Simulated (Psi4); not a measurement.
## Single-point calculation, with input and output: NF₃

NF₃, SMILES FN(F)F, computed with CCSD/6-31G*, RHF (Psi4 1.11).

The geometry comes from this level: GFN2-xTB.

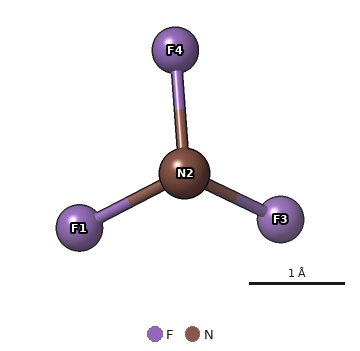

The structure (ball-and-stick view, seen on its broad side; atoms are numbered from 1 in the order of the input). Bond lengths as drawn: F–N 1.36 Å.

Input (f3n.py)
```python
import psi4

psi4.set_memory('1600 MB')
psi4.set_num_threads(1)
psi4.core.set_output_file('run.log', False)

geom = psi4.geometry("""
0 1
F      0.623050    -0.000560     1.070480
N      0.341300    -0.071640    -0.257040
F     -0.635810    -1.014280    -0.318110
F     -0.328540     1.086490    -0.495330
units angstrom
symmetry c1
""")

psi4.set_options({
    'basis': '6-31G*',
    'scf_type': 'pk',
    'num_frozen_docc': 4,
})

result, w = psi4.energy("ccsd", return_wfn=True)
print('E =', round(result, 9))
for k, v in sorted(psi4.core.scalar_variables().items()):
    print(f'{k:45s} {v:18.10f}')
```

Launched with:
```bash
python f3n.py
```

The program's output
```
=> Loading Basis Set <=

    Name: 6-31G*
    Role: ORBITAL
    Keyword: BASIS

         ---------------------------------------------------------
                                   SCF
                              RHF Reference
                        1 Threads,   1525 MiB Core
         ---------------------------------------------------------

  ==> Geometry <==

    Molecular point group: c1
    Full point group: C1

    Geometry (in Angstrom), charge = 0, multiplicity = 1:

       Center              X                  Y                   Z               Mass
    ------------   -----------------  -----------------  -----------------  -----------------
         F            0.647063338885    -0.005603155233     1.052395064088    18.998403162730
         N            0.365313338885    -0.076683155233    -0.275124935912    14.003074004430
         F           -0.611796661115    -1.019323155233    -0.336194935912    18.998403162730
         F           -0.304526661115     1.081446844767    -0.513414935912    18.998403162730

  Running in c1 symmetry.

  Rotational constants: A =      0.35972  B =      0.35957  C =      0.19547 [cm^-1]
  Rotational constants: A =  10784.19363  B =  10779.73080  C =   5859.90055 [MHz]
  Nuclear repulsion =  133.948493292085743

  Charge       = 0
  Multiplicity = 1
  Electrons    = 34
  Nalpha       = 17
  Nbeta        = 17

  ==> Algorithm <==

  SCF Algorithm Type is PK.
  DIIS enabled.
  MOM disabled.
  Fractional occupation disabled.
  Guess Type is SAD.
  Energy threshold   = 1.00e-08
  Density threshold  = 1.00e-08
  Integral threshold = 1.00e-12

  ==> Primary Basis <==

  Basis Set: 6-31G*
    Blend: 6-31G*
    Number of shells: 24
    Number of basis functions: 60
    Number of Cartesian functions: 60
    Spherical Harmonics?: false
    Max angular momentum: 2

  ==> Integral Setup <==

  Using in-core PK algorithm.
   Calculation information:
      Number of atoms:                   4
      Number of AO shells:              24
      Number of primitives:             60
      Number of atomic orbitals:        60
      Number of basis functions:        60

      Integral cutoff                 1.00e-12
      Number of threads:                 1

  Performing in-core PK
  Using 3350730 doubles for integral storage.
  We computed 43818 shell quartets total.
  Whereas there are 45150 unique shell quartets.

  ==> DiskJK: Disk-Based J/K Matrices <==

    J tasked:                  Yes
    K tasked:                  Yes
    wK tasked:                  No
    Memory [MiB]:             1144
    Schwarz Cutoff:          1E-12

  Minimum eigenvalue in the overlap matrix is 2.0963366681E-03.
  Reciprocal condition number of the overlap matrix is 3.8252169472E-04.
    Using symmetric orthogonalization.

  ==> Pre-Iterations <==

  SCF Guess: Superposition of Atomic Densities via on-the-fly atomic UHF (no occupation information).

   -------------------------
    Irrep   Nso     Nmo
   -------------------------
     A         60      60
   -------------------------
    Total      60      60
   -------------------------

  ==> Iterations <==

                        Total Energy        Delta E     RMS |[F,P]|

   @RHF iter SAD:  -351.80234512838803   -3.51802e+02   0.00000e+00
   @RHF iter   1:  -352.38753575715941   -5.85191e-01   1.00165e-02 ADIIS/DIIS
   @RHF iter   2:  -352.47325590249244   -8.57201e-02   7.30974e-03 ADIIS/DIIS
   @RHF iter   3:  -352.53493072736518   -6.16748e-02   8.60266e-04 ADIIS/DIIS
   @RHF iter   4:  -352.53661812088092   -1.68739e-03   2.90762e-04 ADIIS/DIIS
   @RHF iter   5:  -352.53691443605476   -2.96315e-04   8.13005e-05 DIIS
   @RHF iter   6:  -352.53694221420034   -2.77781e-05   1.77274e-05 DIIS
   @RHF iter   7:  -352.53694376921618   -1.55502e-06   3.79525e-06 DIIS
   @RHF iter   8:  -352.53694385006179   -8.08456e-08   1.04995e-06 DIIS
   @RHF iter   9:  -352.53694385663874   -6.57695e-09   2.76035e-07 DIIS
   @RHF iter  10:  -352.53694385710321   -4.64468e-10   5.83663e-08 DIIS
   @RHF iter  11:  -352.53694385711520   -1.19940e-11   2.70477e-08 DIIS
   @RHF iter  12:  -352.53694385711725   -2.04636e-12   8.03961e-09 DIIS
  Energy and wave function converged.

  ==> Post-Iterations <==

    Orbital Energies [Eh]
    ---------------------

    Doubly Occupied:

       1A    -26.390312     2A    -26.390290     3A    -26.390259
       4A    -15.904960     5A     -1.794126     6A     -1.654146
       7A     -1.654102     8A     -1.109901     9A     -0.848879
      10A     -0.848849    11A     -0.840436    12A     -0.734281
      13A     -0.734250    14A     -0.676836    15A     -0.676808
      16A     -0.674584    17A     -0.541567

    Virtual:

      18A      0.269065    19A      0.269145    20A      0.283873
      21A      0.801544    22A      0.801567    23A      0.817707
      24A      0.864236    25A      1.287435    26A      1.287481
      27A      1.320740    28A      1.320768    29A      1.344956
      30A      1.534461    31A      1.612927    32A      1.612964
      33A      1.613374    34A      1.624446    35A      1.624504
      36A      1.696589    37A      1.827040    38A      1.827100
      39A      2.037867    40A      2.102284    41A      2.106804
      42A      2.106929    43A      2.132942    44A      2.132990
      45A      2.406018    46A      2.406243    47A      2.410553
      48A      2.474195    49A      2.501129    50A      2.501261
      51A      2.945299    52A      2.945325    53A      2.964310
      54A      3.303272    55A      3.303488    56A      3.367607
      57A      3.937689    58A      4.385190    59A      4.385301
      60A      5.481867

    Final Occupation by Irrep:
              A
    DOCC [    17 ]
    NA   [    17 ]
    NB   [    17 ]

  @RHF Final Energy:  -352.53694385711725

   => Energetics <=

    Nuclear Repulsion Energy =            133.9484932920857432
    One-Electron Energy =                -757.2417018573944461
    Two-Electron Energy =                 270.7562647081915088
    Total Energy =                       -352.5369438571172509

Computation Completed

Properties will be evaluated at   0.000000,   0.000000,   0.000000 [a0]

Properties computed using the SCF density matrix

 Multipole Moments:

 ------------------------------------------------------------------------------------
     Multipole            Electronic (a.u.)      Nuclear  (a.u.)        Total (a.u.)
 ------------------------------------------------------------------------------------

 L = 1.  Multiply by 2.5417464519 to convert [e a0] to [Debye]
 Dipole X            :         -0.1805756            0.2529465            0.0723709
 Dipole Y            :          0.0379997           -0.0530962           -0.0150965
 Dipole Z            :          0.1361955           -0.1904992           -0.0543036
 Magnitude           :                                                    0.0917297

 ------------------------------------------------------------------------------------

	total time  =          0 seconds =       0.00 minutes
 MINTS: Wrapper to libmints.

   Calculation information:
      Number of threads:                 1
      Number of atoms:                   4
      Number of AO shells:              24
      Number of SO shells:              24
      Number of primitives:             60
      Number of atomic orbitals:        60
      Number of basis functions:        60

      Number of irreps:                  1
      Integral cutoff                 1.00e-12
      Number of functions per irrep: [  60 ]

 OEINTS: Overlap, kinetic, potential, dipole, and quadrupole integrals
         stored in file 35.

      Computing two-electron integrals...done
      Computed 1639564 non-zero two-electron integrals.
        Stored in file 33.

	Wfn Parameters:
	--------------------
	Wavefunction         = CCSD
	Number of irreps     = 1
	Number of MOs        = 60
	Number of active MOs = 56
	AO-Basis             = NONE
	Semicanonical        = false
	Reference            = RHF
	Print Level          = 1

	IRREP	# MOs	# FZDC	# DOCC	# SOCC	# VIRT	# FZVR
	-----	-----	------	------	------	------	------
	 A	   60	    4	    13	    0	    43	    0
	Transforming integrals...
	IWL integrals will be deleted.
	(OO|OO)...
	Presorting SO-basis two-electron integrals.
	Sorting File: SO Ints (nn|nn) nbuckets = 1
	Constructing frozen core operators
	Starting first half-transformation.
	Sorting half-transformed integrals.
	First half integral transformation complete.
	Starting second half-transformation.
	Two-electron integral transformation complete.
	(OO|OV)...
	Starting second half-transformation.
	Two-electron integral transformation complete.
	(OO|VV)...
	Starting second half-transformation.
	Two-electron integral transformation complete.
	(OV|OO)...
	Starting first half-transformation.
	Sorting half-transformed integrals.
	First half integral transformation complete.
	Starting second half-transformation.
	Two-electron integral transformation complete.
	(OV|OV)...
	Starting second half-transformation.
	Two-electron integral transformation complete.
	(OV|VV)...
	Starting second half-transformation.
	Two-electron integral transformation complete.
	(VV|OO)...
	Starting first half-transformation.
	Sorting half-transformed integrals.
	First half integral transformation complete.
	Starting second half-transformation.
	Two-electron integral transformation complete.
	(VV|OV)...
	Starting second half-transformation.
	Two-electron integral transformation complete.
	(VV|VV)...
	Starting second half-transformation.
	Two-electron integral transformation complete.
	Frozen core energy     =   -327.69975588218341

	Size of irrep 0 of <ab|cd> integrals:      3.419 (MW) /     27.350 (MB)
	Total:                                     3.419 (MW) /     27.350 (MB)

	Size of irrep 0 of <ia|bc> integrals:      1.034 (MW) /      8.269 (MB)
	Total:                                     1.034 (MW) /      8.269 (MB)

	Size of irrep 0 of tijab amplitudes:       0.312 (MW) /      2.500 (MB)
	Total:                                     0.312 (MW) /      2.500 (MB)

	Nuclear Rep. energy          =    133.94849329208574
	SCF energy                   =   -352.53694385711725
	One-electron energy          =   -291.99383151091445
	Two-electron energy          =    133.20815024389489
	Reference energy             =   -352.53694385711719

	total time  =          1 seconds =       0.02 minutes
            **************************
            *                        *
            *        CCENERGY        *
            *                        *
            **************************

    Nuclear Rep. energy (wfn)     =  133.948493292085743
    SCF energy          (wfn)     = -352.536943857117251
    Reference energy    (file100) = -352.536943857117194

    Input parameters:
    -----------------
    Wave function   =     CCSD
    Reference wfn   =     RHF
    Brueckner       =     No
    Memory (Mbytes) =     1600.0
    Maxiter         =     50
    R_Convergence   =     1.0e-07
    E_Convergence   =     1.0e-06
    Restart         =     Yes
    DIIS            =     Yes
    AO Basis        =     NONE
    ABCD            =     NEW
    Cache Level     =     2
    Cache Type      =     LOW
    Print Level     =     1
    Num. of threads =     1
    # Amps to Print =     10
    Print MP2 Amps? =     No
    Analyze T2 Amps =     No
    Print Pair Ener =     No
    Local CC        =     No
    SCS-MP2         =     False
    SCSN-MP2        =     False
    SCS-CCSD        =     False

MP2 correlation energy -0.6880600290026210
                Solving CC Amplitude Equations
                ------------------------------
  Iter             Energy              RMS        T1Diag      D1Diag    New D1Diag    D2Diag
  ----     ---------------------    ---------   ----------  ----------  ----------   --------
     0        -0.688060029002621    0.000e+00    0.000000    0.000000    0.000000    0.140782
     1        -0.673703561535507    7.683e-02    0.012203    0.033880    0.033880    0.143817
     2        -0.691680152625429    2.945e-02    0.011570    0.030949    0.030949    0.152783
     3        -0.697218742689453    1.370e-02    0.014053    0.038178    0.038178    0.157618
     4        -0.697014121198601    4.141e-03    0.014680    0.039750    0.039750    0.158169
     5        -0.697134114024703    2.286e-03    0.015142    0.040885    0.040885    0.158241
     6        -0.697181044821756    7.023e-04    0.015289    0.041181    0.041181    0.158121
     7        -0.697150681156067    2.532e-04    0.015321    0.041180    0.041180    0.158029
     8        -0.697152055772392    7.320e-05    0.015324    0.041158    0.041158    0.158021
     9        -0.697156211032759    3.393e-05    0.015323    0.041140    0.041140    0.158022
    10        -0.697154045789005    1.319e-05    0.015323    0.041132    0.041132    0.158022
    11        -0.697154707141608    5.126e-06    0.015322    0.041128    0.041128    0.158023
    12        -0.697154535714236    1.425e-06    0.015322    0.041128    0.041128    0.158023
    13        -0.697154622848358    5.662e-07    0.015322    0.041128    0.041128    0.158023
    14        -0.697154637208457    2.098e-07    0.015322    0.041128    0.041128    0.158023
    15        -0.697154637942138    7.983e-08    0.015322    0.041128    0.041128    0.158023

    Iterations converged.

    Largest TIA Amplitudes:
             12   2         0.0317691448
              5   0         0.0307165386
              4   1         0.0307091321
              9   1        -0.0249499754
             10   0         0.0249488418
              3   2         0.0183829513
              6   2         0.0136642189
              8  10        -0.0092546706
              7   9        -0.0092527985
              6  11         0.0082188238

    Largest TIjAb Amplitudes:
     12  12   0   0        -0.0489377024
     12  12   1   1        -0.0489358178
      4   4   1   1        -0.0375133308
      5   5   0   0        -0.0374980795
      3   3   2   2        -0.0288586889
     12  12   5   5        -0.0274197905
     10  10   2   2        -0.0266672248
      9   9   2   2        -0.0266296796
      4   5   1   0        -0.0221506811
      5   4   0   1        -0.0221506811

    SCF energy       (wfn)                    = -352.536943857117251
    Reference energy (file100)                = -352.536943857117194

    Opposite-spin MP2 correlation energy      =   -0.497491724668520
    Same-spin MP2 correlation energy          =   -0.190568304334101
    Singles MP2 correlation energy            =   -0.000000000000000
    MP2 correlation energy                    =   -0.688060029002621
      * MP2 total energy                      = -353.225003886119794

    Opposite-spin CCSD correlation energy     =   -0.530442612075408
    Same-spin CCSD correlation energy         =   -0.166712025866730
    Singles CCSD correlation energy           =    0.000000000000000
    CCSD correlation energy                   =   -0.697154637942138
      * CCSD total energy                     = -353.234098495059357
```

Standard output
```
E = -353.234098495
CC D1 DIAGNOSTIC                                    0.0411283402
CC D2 DIAGNOSTIC                                    0.1580231624
CC NEW D1 DIAGNOSTIC                                0.0411283402
CC T1 DIAGNOSTIC                                    0.0153224690
CCSD CORRELATION ENERGY                            -0.6971546379
CCSD DOUBLES ENERGY                                -0.6971546379
CCSD ITERATIONS                                    15.0000000000
CCSD OPPOSITE-SPIN CORRELATION ENERGY              -0.5304426121
CCSD SAME-SPIN CORRELATION ENERGY                  -0.1667120259
CCSD SINGLES ENERGY                                 0.0000000000
CCSD TOTAL ENERGY                                -353.2340984951
CURRENT CORRELATION ENERGY                         -0.6971546379
CURRENT ENERGY                                   -353.2340984951
CURRENT REFERENCE ENERGY                         -352.5369438571
DD SOLVATION ENERGY                                 0.0000000000
HF KINETIC ENERGY                                 351.5449781707
HF POTENTIAL ENERGY                              -704.0819220278
HF TOTAL ENERGY                                  -352.5369438571
HF VIRIAL RATIO                                     2.0028217319
MP2 CORRELATION ENERGY                             -0.6880600290
MP2 DOUBLES ENERGY                                 -0.6880600290
MP2 OPPOSITE-SPIN CORRELATION ENERGY               -0.4974917247
MP2 SAME-SPIN CORRELATION ENERGY                   -0.1905683043
MP2 SINGLES ENERGY                                 -0.0000000000
MP2 TOTAL ENERGY                                 -353.2250038861
NUCLEAR REPULSION ENERGY                          133.9484932921
ONE-ELECTRON ENERGY                              -757.2417018574
PCM POLARIZATION ENERGY                             0.0000000000
PE ENERGY                                           0.0000000000
SCF ITERATION ENERGY                             -352.5369438571
SCF ITERATIONS                                     12.0000000000
SCF TOTAL ENERGY                                 -352.5369438571
TWO-ELECTRON ENERGY                               270.7562647082
```

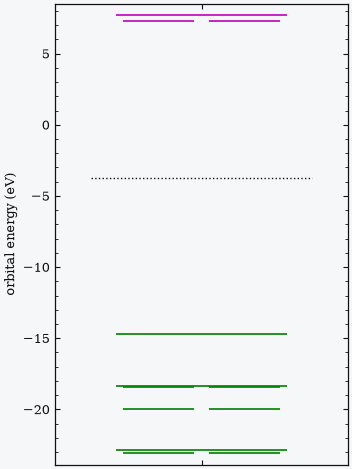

Orbital energies near the frontier (SCF reference); the dotted line parts filled from empty levels, and levels within 0.02 eV of each other stand side by side. Highest filled −14.74 eV, lowest empty 7.32 eV, 22.06 eV apart.

Summary

| quantity | value |
| --- | --- |
| outcome | converged |
| total energy | −353.234098 hartree |
| SCF energy | −352.536944 hartree |
| MP2 energy | −353.225004 hartree |
| CCSD energy | −353.234098 hartree |
| correlation energy | −0.697155 hartree |
| basis functions | 60 |
| T1 diagnostic | 0.015 |
| HOMO of the SCF reference | −14.74 eV |
| LUMO of the SCF reference | 7.32 eV |
| hardware | 1 thread of AMD EPYC (Zen 5), 24 GiB of memory available, shared host |
| wall time | 4.5 s |
| peak memory | 0.28 GiB |
